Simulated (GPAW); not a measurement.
# 1 ML V on Pt(001), 2 substrate layers: a ladder in the plane-wave cutoff, part 2 of 2

Aim: see how far moments and order energies of 1 ML V on Pt(001), 2 substrate layers move with the plane-wave cutoff, and what each rung costs.

GPAW 26.7.0; revPBE; plane waves with GPAW's PAW setups, scalar-relativistic.

So far, largest spin moment in the augmentation sphere (μB): step 2 (rung 1 (250 eV), start ferro +++) 0.513; step 3 (rung 1 (250 eV), start antiferro q=(1/2,1/2,0) +-+--+) 1.27; step 4 (rung 2 (325 eV), start ferro +++) 0.565; step 5 (rung 2 (325 eV), start antiferro q=(1/2,1/2,0) +-+--+) 1.35; step 6 (rung 3 (400 eV), start ferro +++) 0.586.

**7. Rung 3 (400 eV), start antiferro q=(1/2,1/2,0) +-+--+**

File order2.py:

```python
import json
import numpy as np
from ase import Atoms
from ase.parallel import paropen, parprint
from gpaw import GPAW

atoms = Atoms(['Pt', 'Pt', 'Pt', 'Pt', 'V', 'V'],
    cell=[[5.546262, 0.0, 0.0],
         [2.773131, 2.773131, 0.0],
         [0.0, 0.0, 17.855374]],
    scaled_positions=[[0.0, 0.0, 0.392039],
         [0.5, 0.0, 0.392039],
         [0.0, 0.5, 0.50186],
         [0.5, 0.5, 0.50186],
         [0.0, 0.0, 0.607961],
         [0.5, 0.0, 0.607961]],
    pbc=True,
    magmoms=[0.6, -0.6, 0.6, -0.6, -1.5, 1.5])
atoms.calc = GPAW(mode={'name': 'pw', 'ecut': 400},
    xc='revPBE',
    kpts={'size': (5, 10, 1), 'gamma': True},
    occupations={'name': 'fermi-dirac', 'width': 0.1},
    convergence={'density': 1e-05, 'energy': 1e-05},
    maxiter=200,
    symmetry={'tolerance': 1e-4},
    txt='order2.txt')
e = atoms.get_potential_energy(force_consistent=True)
res = {'free_energy': e, 'energy_sigma0': atoms.get_potential_energy(), 'fermi_energy': atoms.calc.get_fermi_level()}
res['moments'] = atoms.get_magnetic_moments().tolist()
res['total'] = atoms.get_magnetic_moment()
parprint('site moments (muB):', np.round(res['moments'], 3))
parprint(f"total moment: {res['total']:.3f} muB")
parprint(f'free energy: {e:.6f} eV')
atoms.calc.write('order2.gpw')
with paropen('results.json', 'w') as f:
    json.dump(res, f)
```

On the command line:

```console
$ OMP_NUM_THREADS=1 mpirun -n 4 gpaw python order2.py > order2.log
```

The log of the run:

```text
site moments (muB): [ 0.019 -0.019  0.     0.    -1.372  1.375]
total moment: 0.005 muB
free energy: -36.610679 eV

--- order2.txt ---
Input parameters:
  mode=PW(ecut=400),
  convergence={'density': 1e-05, 'energy': 1e-05},
  kpts=MonkhorstPack(size=(5, 10, 1), gamma=True),
  maxiter=200,
  occupations=Occupations(name='fermi-dirac', width=0.1),
  symmetry=Symmetry(tolerance=0.0001),
  xc=XC(name='revPBE')

[...]
|         38 |        -0.122 |     0.991 |        -0.122 |     0.991 |
[...]
|         48 |         2.010 |     0.000 |         2.012 |     0.000 |
|         49 |         2.224 |     0.000 |         2.225 |     0.000 |
|         50 |         2.224 |     0.000 |         2.225 |     0.000 |
|        ... |               |           |               |           |
|         57 |         5.720 |     0.000 |         5.720 |     0.000 |

No gap
No difference between direct/indirect transitions

[key lines of the parts left out:]
Free energy:     -36.610679
Converged in 36 steps
dipole moment: (-83.149136, -32.050650, 0.154125)  # |e|*Ang
Fermi level: 0.346
```

It took 5.2 min on 4 MPI ranks of Arm Neoverse V1, shared host; peak memory 1.4 GiB; 21 min of CPU time.

This step gave:

```yaml
magnetization: 0 μB
final_state: antiferromagnetic
largest_moment: 1.375 μB
```

The moments seeded on 4 Pt atoms fell under 0.15 μB.

This start lies -12.3 meV a seeded atom from the first, a change of -0.5 meV since rung 2; its largest moment is 1.37 μB.

**8. Rung 4 (500 eV), start ferro +++**

File order1.py:

```python
import json
import numpy as np
from ase import Atoms
from ase.parallel import paropen, parprint
from gpaw import GPAW

atoms = Atoms(['Pt', 'Pt', 'V'],
    cell=[[2.773131, 0.0, 0.0],
         [0.0, 2.773131, 0.0],
         [0.0, 0.0, 17.855374]],
    scaled_positions=[[0.0, 0.0, 0.392039],
         [0.5, 0.5, 0.50186],
         [0.0, 0.0, 0.607961]],
    pbc=True,
    magmoms=[0.6, 0.6, 1.5])
atoms.calc = GPAW(mode={'name': 'pw', 'ecut': 500},
    xc='revPBE',
    kpts={'size': (10, 10, 1), 'gamma': True},
    occupations={'name': 'fermi-dirac', 'width': 0.1},
    convergence={'density': 1e-05, 'energy': 1e-05},
    maxiter=200,
    symmetry={'tolerance': 1e-4},
    txt='order1.txt')
e = atoms.get_potential_energy(force_consistent=True)
res = {'free_energy': e, 'energy_sigma0': atoms.get_potential_energy(), 'fermi_energy': atoms.calc.get_fermi_level()}
res['moments'] = atoms.get_magnetic_moments().tolist()
res['total'] = atoms.get_magnetic_moment()
parprint('site moments (muB):', np.round(res['moments'], 3))
parprint(f"total moment: {res['total']:.3f} muB")
parprint(f'free energy: {e:.6f} eV')
atoms.calc.write('order1.gpw')
with paropen('results.json', 'w') as f:
    json.dump(res, f)
```

On the command line:

```console
$ OMP_NUM_THREADS=1 mpirun -n 4 gpaw python order1.py > order1.log
```

The log of the run:

```text
site moments (muB): [0.016 0.01  0.595]
total moment: 0.785 muB
free energy: -18.346219 eV

--- order1.txt ---
Input parameters:
  mode=PW(ecut=500),
  convergence={'density': 1e-05, 'energy': 1e-05},
  kpts=MonkhorstPack(size=(10, 10, 1), gamma=True),
  maxiter=200,
  occupations=Occupations(name='fermi-dirac', width=0.1),
  symmetry=Symmetry(tolerance=0.0001),
  xc=XC(name='revPBE')

Diagonalizing LCAO Hamiltonian
[...]
|         19 |        -0.873 |     1.000 |        -0.503 |     1.000 |
[...]
|         28 |         2.184 |     0.000 |         2.672 |     0.000 |
|         29 |         4.769 |     0.000 |         4.859 |     0.000 |
|         30 |         5.716 |     0.000 |         5.741 |     0.000 |
|        ... |               |           |               |           |
|         32 |         8.820 |     0.000 |         8.901 |     0.000 |

No gap
No difference between direct/indirect transitions

[key lines of the parts left out:]
Free energy:     -18.346219
Converged in 32 steps
dipole moment: (-16.050770, -16.050770, 0.079577)  # |e|*Ang
Fermi level: 0.339
```

The job ended after 66 s (4 MPI ranks; peak memory 0.92 GiB).

Read from the output:

```
magnetization  : 0.7855 μB
final state    : ferromagnetic
largest moment : 0.5954 μB
```

The moments seeded on 2 Pt atoms fell under 0.15 μB.

The largest moment moves by +0.01 μB from rung 3, at 1.3 times its CPU time.

**9. Rung 4 (500 eV), start antiferro q=(1/2,1/2,0) +-+--+**

order2.py is the script of step 7 with these lines changed:

```diff
@@ -18,3 +18,3 @@
     magmoms=[0.6, -0.6, 0.6, -0.6, -1.5, 1.5])
-atoms.calc = GPAW(mode={'name': 'pw', 'ecut': 400},
+atoms.calc = GPAW(mode={'name': 'pw', 'ecut': 500},
     xc='revPBE',
```

On the command line:

```console
$ OMP_NUM_THREADS=1 mpirun -n 4 gpaw python order2.py > order2.log
```

The log of the run:

```text
site moments (muB): [ 0.019 -0.019 -0.     0.    -1.382  1.382]
total moment: 0.000 muB
free energy: -36.767505 eV

--- order2.txt ---
Input parameters:
  mode=PW(ecut=500),
  convergence={'density': 1e-05, 'energy': 1e-05},
  kpts=MonkhorstPack(size=(5, 10, 1), gamma=True),
  maxiter=200,
  occupations=Occupations(name='fermi-dirac', width=0.1),
  symmetry=Symmetry(tolerance=0.0001),
  xc=XC(name='revPBE')

[...]
|         38 |        -0.123 |     0.991 |        -0.123 |     0.991 |
[...]
|         48 |         2.011 |     0.000 |         2.011 |     0.000 |
|         49 |         2.226 |     0.000 |         2.226 |     0.000 |
|         50 |         2.226 |     0.000 |         2.226 |     0.000 |
|        ... |               |           |               |           |
|         57 |         5.719 |     0.000 |         5.719 |     0.000 |

No gap
No difference between direct/indirect transitions

[key lines of the parts left out:]
Free energy:     -36.767505
Converged in 32 steps
dipole moment: (-83.137219, -32.046478, 0.154219)  # |e|*Ang
Fermi level: 0.345
```

Run time: 6.4 min. Hardware: 4 MPI ranks; peak memory 1.7 GiB.

Numbers from this step:

- magnetization: 0 μB
- final state: antiferromagnetic
- largest moment: 1.382 μB

The moments seeded on 4 Pt atoms fell under 0.15 μB.

This start lies -12.5 meV a seeded atom from the first, a change of -0.2 meV since rung 3; its largest moment is 1.38 μB.

**10. Rung 5 (650 eV), start ferro +++**

order1.py is the script of step 8 with these lines changed:

```diff
@@ -15,3 +15,3 @@
     magmoms=[0.6, 0.6, 1.5])
-atoms.calc = GPAW(mode={'name': 'pw', 'ecut': 500},
+atoms.calc = GPAW(mode={'name': 'pw', 'ecut': 650},
     xc='revPBE',
```

On the command line:

```console
$ OMP_NUM_THREADS=1 mpirun -n 4 gpaw python order1.py > order1.log
```

The log of the run:

```text
site moments (muB): [0.016 0.01  0.595]
total moment: 0.784 muB
free energy: -18.352289 eV

--- order1.txt ---
Input parameters:
  mode=PW(ecut=650),
  convergence={'density': 1e-05, 'energy': 1e-05},
  kpts=MonkhorstPack(size=(10, 10, 1), gamma=True),
  maxiter=200,
  occupations=Occupations(name='fermi-dirac', width=0.1),
  symmetry=Symmetry(tolerance=0.0001),
  xc=XC(name='revPBE')

Diagonalizing LCAO Hamiltonian
[...]
|         19 |        -0.873 |     1.000 |        -0.503 |     1.000 |
[...]
|         28 |         2.184 |     0.000 |         2.671 |     0.000 |
|         29 |         4.768 |     0.000 |         4.858 |     0.000 |
|         30 |         5.714 |     0.000 |         5.740 |     0.000 |
|        ... |               |           |               |           |
|         32 |         8.820 |     0.000 |         8.899 |     0.000 |

No gap
No difference between direct/indirect transitions

[key lines of the parts left out:]
Free energy:     -18.352289
Converged in 33 steps
dipole moment: (-16.050881, -16.050881, 0.079593)  # |e|*Ang
Fermi level: 0.339
```

Wall time 1.9 min (4 MPI ranks); peak memory 1.1 GiB.

Numbers from this step:

* magnetization: 0.7845 μB
* final state: ferromagnetic
* largest moment: 0.5948 μB

The moments seeded on 2 Pt atoms fell under 0.15 μB.

The largest moment is that of rung 4, at 1.8 times its CPU time.

**11. Rung 5 (650 eV), start antiferro q=(1/2,1/2,0) +-+--+**

order2.py is the script of step 9 with these lines changed:

```diff
@@ -18,3 +18,3 @@
     magmoms=[0.6, -0.6, 0.6, -0.6, -1.5, 1.5])
-atoms.calc = GPAW(mode={'name': 'pw', 'ecut': 500},
+atoms.calc = GPAW(mode={'name': 'pw', 'ecut': 650},
     xc='revPBE',
```

On the command line:

```console
$ OMP_NUM_THREADS=1 mpirun -n 4 gpaw python order2.py > order2.log
```

The log of the run:

```text
site moments (muB): [ 0.019 -0.019 -0.    -0.    -1.383  1.381]
total moment: -0.003 muB
free energy: -36.779542 eV

--- order2.txt ---
Input parameters:
  mode=PW(ecut=650),
  convergence={'density': 1e-05, 'energy': 1e-05},
  kpts=MonkhorstPack(size=(5, 10, 1), gamma=True),
  maxiter=200,
  occupations=Occupations(name='fermi-dirac', width=0.1),
  symmetry=Symmetry(tolerance=0.0001),
  xc=XC(name='revPBE')

[...]
|         38 |        -0.123 |     0.991 |        -0.123 |     0.991 |
[...]
|         48 |         2.011 |     0.000 |         2.010 |     0.000 |
|         49 |         2.226 |     0.000 |         2.225 |     0.000 |
|         50 |         2.226 |     0.000 |         2.225 |     0.000 |
|        ... |               |           |               |           |
|         57 |         5.718 |     0.000 |         5.718 |     0.000 |

No gap
No difference between direct/indirect transitions

[key lines of the parts left out:]
Free energy:     -36.779542
Converged in 51 steps
dipole moment: (-83.137792, -32.046671, 0.154248)  # |e|*Ang
Fermi level: 0.345
```

Elapsed: 15 min, on 4 MPI ranks; peak memory 2.2 GiB; 60 min of CPU time.

This step gave:

* magnetization: 0 μB
* final state: antiferromagnetic
* largest moment: 1.383 μB

The moments seeded on 4 Pt atoms fell under 0.15 μB.

This start lies -12.5 meV a seeded atom from the first, a change of +0.0 meV since rung 4; its largest moment is 1.38 μB.

**12. Rung 6 (800 eV), start ferro +++**

order1.py is the script of step 10 with these lines changed:

```diff
@@ -15,3 +15,3 @@
     magmoms=[0.6, 0.6, 1.5])
-atoms.calc = GPAW(mode={'name': 'pw', 'ecut': 650},
+atoms.calc = GPAW(mode={'name': 'pw', 'ecut': 800},
     xc='revPBE',
```

On the command line:

```console
$ OMP_NUM_THREADS=1 mpirun -n 4 gpaw python order1.py > order1.log
```

The log of the run:

```text
site moments (muB): [0.016 0.01  0.595]
total moment: 0.785 muB
free energy: -18.352604 eV

--- order1.txt ---
Input parameters:
  mode=PW(ecut=800),
  convergence={'density': 1e-05, 'energy': 1e-05},
  kpts=MonkhorstPack(size=(10, 10, 1), gamma=True),
  maxiter=200,
  occupations=Occupations(name='fermi-dirac', width=0.1),
  symmetry=Symmetry(tolerance=0.0001),
  xc=XC(name='revPBE')

Diagonalizing LCAO Hamiltonian
[...]
|         19 |        -0.873 |     1.000 |        -0.503 |     1.000 |
[...]
|         28 |         2.184 |     0.000 |         2.671 |     0.000 |
|         29 |         4.764 |     0.000 |         4.854 |     0.000 |
|         30 |         5.711 |     0.000 |         5.736 |     0.000 |
|        ... |               |           |               |           |
|         32 |         8.816 |     0.000 |         8.896 |     0.000 |

No gap
No difference between direct/indirect transitions

[key lines of the parts left out:]
Free energy:     -18.352604
Converged in 36 steps
dipole moment: (-16.050908, -16.050908, 0.079596)  # |e|*Ang
Fermi level: 0.339
```

The job ended after 2.3 min (4 MPI ranks; peak memory 1.3 GiB).

Read from the output:

| Property | Result |
| --- | --- |
| magnetization | 0.7849 μB |
| final state | ferromagnetic |
| largest moment | 0.5951 μB |

The moments seeded on 2 Pt atoms fell under 0.15 μB.

The largest moment is that of rung 5, at 1.2 times its CPU time.

**13. Rung 6 (800 eV), start antiferro q=(1/2,1/2,0) +-+--+**

order2.py is the script of step 11 with these lines changed:

```diff
@@ -18,3 +18,3 @@
     magmoms=[0.6, -0.6, 0.6, -0.6, -1.5, 1.5])
-atoms.calc = GPAW(mode={'name': 'pw', 'ecut': 650},
+atoms.calc = GPAW(mode={'name': 'pw', 'ecut': 800},
     xc='revPBE',
```

On the command line:

```console
$ OMP_NUM_THREADS=1 mpirun -n 4 gpaw python order2.py > order2.log
```

The log of the run:

```text
site moments (muB): [ 0.019 -0.019 -0.     0.    -1.382  1.382]
total moment: -0.000 muB
free energy: -36.780140 eV

--- order2.txt ---
Input parameters:
  mode=PW(ecut=800),
  convergence={'density': 1e-05, 'energy': 1e-05},
  kpts=MonkhorstPack(size=(5, 10, 1), gamma=True),
  maxiter=200,
  occupations=Occupations(name='fermi-dirac', width=0.1),
  symmetry=Symmetry(tolerance=0.0001),
  xc=XC(name='revPBE')

[...]
|         38 |        -0.123 |     0.991 |        -0.123 |     0.991 |
[...]
|         48 |         2.011 |     0.000 |         2.011 |     0.000 |
|         49 |         2.226 |     0.000 |         2.226 |     0.000 |
|         50 |         2.226 |     0.000 |         2.226 |     0.000 |
|        ... |               |           |               |           |
|         57 |         5.714 |     0.000 |         5.714 |     0.000 |

No gap
No difference between direct/indirect transitions

[key lines of the parts left out:]
Free energy:     -36.780140
Converged in 33 steps
dipole moment: (-83.137986, -32.046714, 0.154263)  # |e|*Ang
Fermi level: 0.345
```

Run time: 14 min. Hardware: 4 MPI ranks; peak memory 3 GiB.

This step gave:

| Property | Result |
| --- | --- |
| magnetization | 0 μB |
| final state | antiferromagnetic |
| largest moment | 1.382 μB |

The moments seeded on 4 Pt atoms fell under 0.15 μB.

This start lies -12.5 meV a seeded atom from the first, a change of +0.0 meV since rung 5; its largest moment is 1.38 μB.

**14. Side by side**

Ladder, by row:

| rung | cutoff (eV) | state from the first start | state from the second start | second less first (meV a seeded atom) | moment, first (μB) | moment, second (μB) | CPU time (s) |
| --- | --- | --- | --- | --- | --- | --- | --- |
| 1 | 250 | ferromagnetic | antiferromagnetic | -9.574 | 0.5126 | 1.275 | 825.6 |
| 2 | 325 | ferromagnetic | antiferromagnetic | -11.79 | 0.5652 | 1.351 | 1116 |
| 3 | 400 | ferromagnetic | antiferromagnetic | -12.28 | 0.5861 | 1.375 | 1443 |
| 4 | 500 | ferromagnetic | antiferromagnetic | -12.51 | 0.5954 | 1.382 | 1808 |
| 5 | 650 | ferromagnetic | antiferromagnetic | -12.49 | 0.5948 | 1.383 | 4064 |
| 6 | 800 | ferromagnetic | antiferromagnetic | -12.49 | 0.5951 | 1.382 | 3854 |

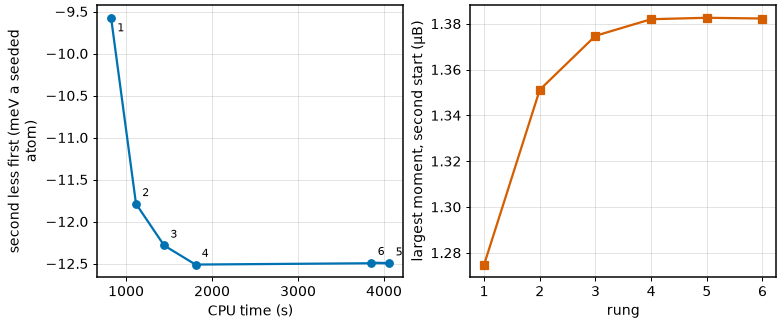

Result against cost, rungs numbered as in the table, and the moment by rung.

**15. Results**

```
range of the moment in the table, second start          : 1.27 to 1.38 μB
range of CPU time                                       : 14 min to 68 min
range of the energy difference                          : -12.5 to -9.57 meV a seeded atom
first rung from which all stay within 2 meV of the last : 2
```

What this shows: From rung 2 on the result stays within 0.70 meV of the last rung, inside the margin of 2 meV set for it, at 29 % of the last rung's cost. The second start ends lower on every rung of the table; whether functional and cell give the true order is another question.

[Logs and program files are shortened in this print: banners, set-up blocks, solver, clock and traceback lines can be left out without a mark of their own.]

[Logs are printed without paths, hosts, clocks, repeated set-up lines and the standing remarks that a program may print on its own settings, such as how far it seeks lower states.]

[Hosts, paths, dates, database ids (printed as entryN), source tags and the programs' standing remarks are cut or masked in the printed files.]

[Where a cell is said to come from a database of computed structures, the database is the Materials Project.]
